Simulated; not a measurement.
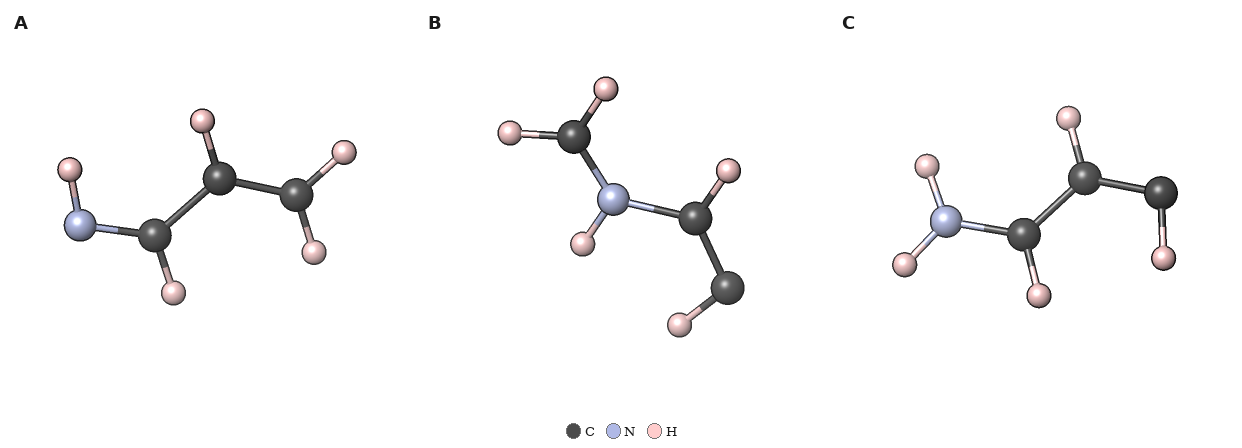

3 stationary structures of one formula. Geometries: PBE0-D4/def2-TZVP. Electronic energies: PBE0-D4/def2-TZVP, without zero-point energy. No frequency run is at hand to confirm each as a minimum. Each is one conformer, not always the lowest.

Question: Rank them by energy, lowest first.

Answer: A is lowest; C lies 2.514 eV above it, B lies 3.213 eV above it.

Cost: 3 timed runs behind this (PBE0-D4/def2-TZVP; inputs of 9 atoms) needed 23 to 92 s of wall time each, on 2 threads of Intel Xeon Platinum 8259CL. The hosts were shared, so the times are rough. The program was a development build.
